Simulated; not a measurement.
# Two runs on ThH$_{2}$

System: ThH$_{2}$ (3 atoms in the cell).
Method of the first run: DFT PBE, scalar-relativistic, plane waves, PAW, no spin polarisation.

The structure was built on a prototype by a generator; it need not be a known phase. Text and figures count atoms from 1; the logs count them from 0 in places.

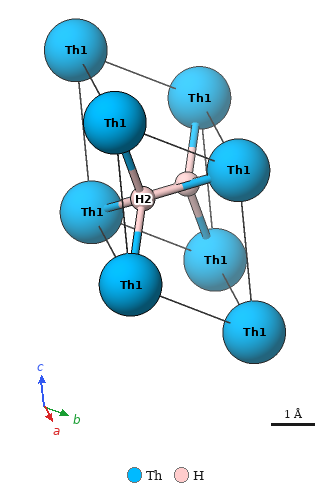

**Figure 1.** The structure (ball-and-stick view of the cell of the calculation, seen at an oblique angle; atoms are numbered from 1 in the order of the input).

### Input, the first run
```yaml
crystal:
  lattice:
    - [-2.11411588, 2.11411588, 2.457883401]
    - [2.11411588, -2.11411588, 2.457883401]
    - [2.11411588, 2.11411588, -2.457883401]
  atoms:
    - { symbol: Th, position: [0.0, 0.0, 0.0] }
    - { symbol: H, position: [0.75, 0.2401613719, 0.4901613719] }
    - { symbol: H, position: [0.25, 0.7598386281, 0.5098386281] }
basis:
  ecutwfc: 420
kpoints:
  mp_grid: { grid: [14, 14, 14] }
hamiltonian:
  xc: pbe
scf:
  occupations: { method: gaussian, width: 0.15 }
output:
  forces: true
  stress: true
  eigenvalues: true
```

Command:
```bash
dft run input.yaml --threads 4 --pin off --max-ram 10240MiB --backend cpu --events-out ev --progress --plain --runs-dir out
```

Hardware: 4 threads of Intel Xeon (Sapphire Rapids), 16 GiB of memory available, shared host.

### Output, shortened to warnings, some set-up lines, iterations and results (the first run)
```
Basis set: ecut = 420 eV, 861 PW (Γ), exchange–correlation on 54×54×54 points (8 copies of the dense FFT grid, shifted against one another)
Symmetry: 4 space group operations
k-points: 744 of 2744
Initial density: superposition of atomic densities (neutral atoms: chi_scale 0, normalization atom), corrected by the library's trained network
[...]
SCF iter   1: F=—  HF=-13266.772318 eV  |F-HF|=—  |Δ(HF+E_count)|=         —  Δρ=2.96e-3  dr2=1.72e-3  ethr=1.77e-3  ⟨swp⟩=3.0  Hψ=34467  notcnv=0
SCF iter   2: F=—  HF=-13266.773231 eV  |F-HF|=—  |Δ(HF+E_count)|=   9.13e-4  Δρ=1.68e-3  dr2=6.11e-4  ethr=1.23e-5  ⟨swp⟩=2.9  Hψ=19727  notcnv=0
SCF iter   3: F=—  HF=-13266.773466 eV  |F-HF|=—  |Δ(HF+E_count)|=   2.34e-4  Δρ=1.96e-4  dr2=2.68e-5  ethr=4.36e-6  ⟨swp⟩=2.9  Hψ=12732  notcnv=0
SCF iter   4: F=—  HF=-13266.773463 eV  |F-HF|=—  |Δ(HF+E_count)|=   2.92e-6  Δρ=6.37e-5  dr2=1.78e-6  ethr=1.92e-7  ⟨swp⟩=2.1  Hψ=9510  notcnv=0
SCF iter   5: F=-13266.773463 eV  HF=-13266.773463 eV  |F-HF|=3.24e-8  |Δ(HF+E_count)|=   1.10e-7  Δρ=1.41e-5  dr2=4.93e-8  ethr=1.27e-8  ⟨swp⟩=2.0  Hψ=10555  notcnv=0
SCF iter   6: F=-13266.773463 eV  HF=-13266.773463 eV  |F-HF|=1.27e-10  |Δ(HF+E_count)|=   3.72e-8  Δρ=2.41e-6  dr2=2.65e-9  ethr=3.52e-10  ⟨swp⟩=3.7  Hψ=37885  notcnv=0
SCF 1 converged in 6 iterations: F = -13266.773463 eV  dr2 = 2.65e-9
SCF converged after 6 iterations
Free energy (F): -13266.773463 eV
Harris-Foulkes:  -13266.773463 eV  (|F-HF|=1.27e-10)
Internal energy: -13266.760399 eV  (E = F + TS)
E sigma→0 (E₀):  -13266.766931 eV
Entropy (-TS):   -0.013063 eV (-4.354 meV/atom)
Fermi energy:    11.910656 eV
--- Per-component energies (eV) ---
  E_band       = -43.897321
  E_kinetic    = 249.098502
  E_local      = -406.627843  (includes V_loc(G=0)·N_el)
  E_nonlocal   = 159.546250
  E_hartree    = 100.290295
  E_xc         = -406.079689
  E_vxc        = -199.751914  (∫ρ·V_xc dr)
  E_paw        = -12048.712804  (= ΣΔE_a)
  E_vpaw       = -46.741173  (= ΣTr[D̂ρ^β])
  E_aug_tail   = -0.002318  (compensation charges beyond the density's cutoff)
  E_ewald      = -914.272792
  E_smearing   = -0.013063  (= −TS)
  E_closure    = 0.000000  (closes the sum)
  Σ components = -13266.773463   (vs F -13266.773463, Δ=0.00e0)
--- Forces (eV/Å), atoms counted from 1 ---
  atom   1  Th     0.00000000     0.00000000     0.00000000
  atom   2  H      0.11866163     0.00000000    -0.00841690
  atom   3  H     -0.11866163     0.00000000     0.00841690
  max |Σ_I F_I| component: 1.73e-18 eV/Å
--- Stress (GPa, compression-positive) ---
       -7.511129      -0.000000      -0.775180
       -0.000000      -7.716238      -0.000000
       -0.775180      -0.000000      -4.947627
  P = ⅓ Tr σ = -6.7250 GPa (-67.250 kbar)
```

The input of the second run differs as follows (lines with − go, lines with + come):
```diff
-    - { symbol: H, position: [0.75, 0.2401613719, 0.4901613719] }
-    - { symbol: H, position: [0.25, 0.7598386281, 0.5098386281] }
+    - { symbol: H, position: [0.75, 0.2303227437, 0.4803227437] }
+    - { symbol: H, position: [0.25, 0.7696772563, 0.5196772563] }
```

Predict how the results change.

With the same functional and potentials, the second run lies 4.9 meV per atom higher. The largest force goes from 0.119 to 0.240 eV/Å. The number of SCF iterations is the same.

### Output, shortened to warnings, some set-up lines, iterations and results (the second run)
```
Basis set: ecut = 420 eV, 861 PW (Γ), exchange–correlation on 54×54×54 points (8 copies of the dense FFT grid, shifted against one another)
Symmetry: 4 space group operations
k-points: 744 of 2744
Initial density: superposition of atomic densities (neutral atoms: chi_scale 0, normalization atom), corrected by the library's trained network
[...]
SCF iter   1: F=—  HF=-13266.757485 eV  |F-HF|=—  |Δ(HF+E_count)|=         —  Δρ=2.97e-3  dr2=1.75e-3  ethr=1.77e-3  ⟨swp⟩=3.0  Hψ=34495  notcnv=0
SCF iter   2: F=—  HF=-13266.758396 eV  |F-HF|=—  |Δ(HF+E_count)|=   9.11e-4  Δρ=1.69e-3  dr2=6.07e-4  ethr=1.25e-5  ⟨swp⟩=2.9  Hψ=19667  notcnv=0
SCF iter   3: F=—  HF=-13266.758635 eV  |F-HF|=—  |Δ(HF+E_count)|=   2.39e-4  Δρ=1.92e-4  dr2=2.54e-5  ethr=4.33e-6  ⟨swp⟩=2.9  Hψ=13055  notcnv=0
SCF iter   4: F=—  HF=-13266.758632 eV  |F-HF|=—  |Δ(HF+E_count)|=   2.81e-6  Δρ=6.27e-5  dr2=1.81e-6  ethr=1.82e-7  ⟨swp⟩=2.1  Hψ=9531  notcnv=0
SCF iter   5: F=-13266.758632 eV  HF=-13266.758632 eV  |F-HF|=2.84e-8  |Δ(HF+E_count)|=   1.44e-7  Δρ=1.34e-5  dr2=5.17e-8  ethr=1.29e-8  ⟨swp⟩=2.0  Hψ=11177  notcnv=0
SCF iter   6: F=-13266.758632 eV  HF=-13266.758632 eV  |F-HF|=3.13e-10  |Δ(HF+E_count)|=   3.36e-8  Δρ=2.39e-6  dr2=2.81e-9  ethr=3.69e-10  ⟨swp⟩=3.8  Hψ=38252  notcnv=0
SCF 1 converged in 6 iterations: F = -13266.758632 eV  dr2 = 2.81e-9
SCF converged after 6 iterations
Free energy (F): -13266.758632 eV
Harris-Foulkes:  -13266.758632 eV  (|F-HF|=3.13e-10)
Internal energy: -13266.745510 eV  (E = F + TS)
E sigma→0 (E₀):  -13266.752071 eV
Entropy (-TS):   -0.013122 eV (-4.374 meV/atom)
Fermi energy:    11.904327 eV
--- Per-component energies (eV) ---
  E_band       = -43.894236
  E_kinetic    = 249.161312
  E_local      = -406.873188  (includes V_loc(G=0)·N_el)
  E_nonlocal   = 159.546491
  E_hartree    = 100.393363
  E_xc         = -406.098058
  E_vxc        = -199.775856  (∫ρ·V_xc dr)
  E_paw        = -12048.711404  (= ΣΔE_a)
  E_vpaw       = -46.738042  (= ΣTr[D̂ρ^β])
  E_aug_tail   = -0.002292  (compensation charges beyond the density's cutoff)
  E_ewald      = -914.161734
  E_smearing   = -0.013122  (= −TS)
  E_closure    = 0.000000  (closes the sum)
  Σ components = -13266.758632   (vs F -13266.758632, Δ=0.00e0)
--- Forces (eV/Å), atoms counted from 1 ---
  atom   1  Th     0.00000000     0.00000000     0.00000000
  atom   2  H      0.23800089     0.00000000    -0.03367399
  atom   3  H     -0.23800089     0.00000000     0.03367399
  max |Σ_I F_I| component: 0.00e0 eV/Å
--- Stress (GPa, compression-positive) ---
       -7.053822      -0.000000      -1.559656
       -0.000000      -7.872603      -0.000000
       -1.559656      -0.000000      -4.809242
  P = ⅓ Tr σ = -6.5786 GPa (-65.786 kbar)
```

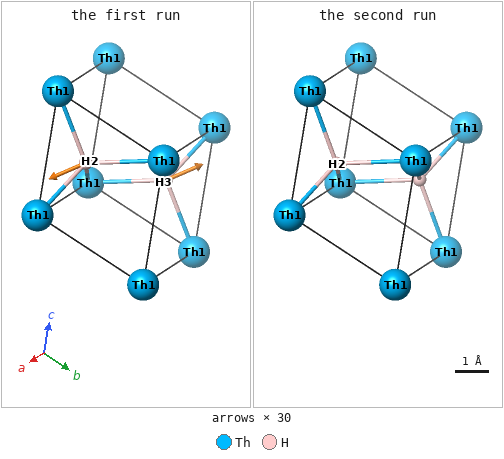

**Figure 2.** The two input geometries at one scale (ball-and-stick view of the cell of the calculation, seen slightly off an axis). The orange arrows on the first give the shifts of the atoms relative to the cell, with their mean removed, magnified 30 times. The largest moves, 0.042 Å, are those of H2 and H3. Th stays in place. (The mean shift of all atoms is removed.) The lattice vectors keep their values. Among the contacts that change: Th1–H2 2.481 → 2.518 Å.

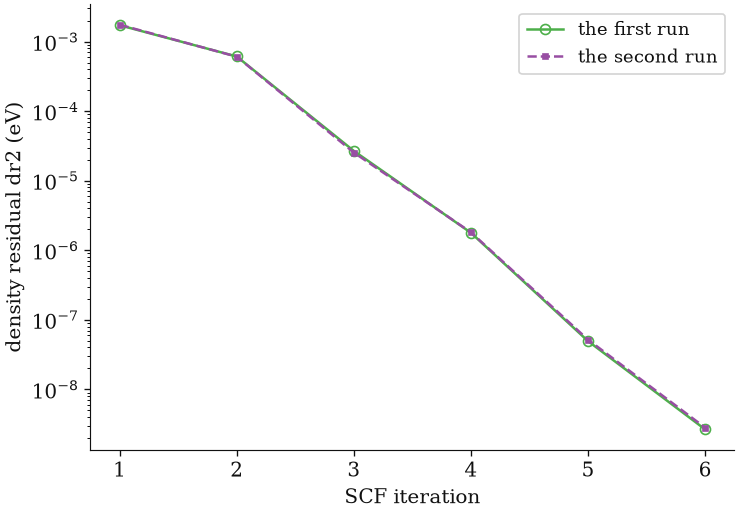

**Figure 3.** Convergence of the two runs: density residual dr2 against the SCF iteration. The first run takes 6 iterations in all, and the second run takes 6.

### The two runs side by side

| quantity | the first run | the second run |
| --- | --- | --- |
| outcome | converged | converged |
| free energy per atom (eV) | −4422.2578 | −4422.2529 |
| energy per atom, smearing taken to zero (eV) | −4422.2556 | −4422.2507 |
| gap on the mesh (eV) | 0.00 | 0.00 |
| pressure (GPa) | −6.72 | −6.58 |
| largest force (eV/Å) | 0.119 | 0.240 |
| SCF iterations | 6 | 6 |
| irreducible k-points | 744 | 744 |
| plane waves at Γ | 861 | 861 |
| wall time (shared host) | 3.4 s | 3.6 s |

For both runs: Spin–orbit coupling is left out, which matters for Th. For the first run: The cell is under a tension of 6.7 GPa at this level, so it is not at its equilibrium volume. For the second run: The cell is under a tension of 6.6 GPa at this level, so it is not at its equilibrium volume.
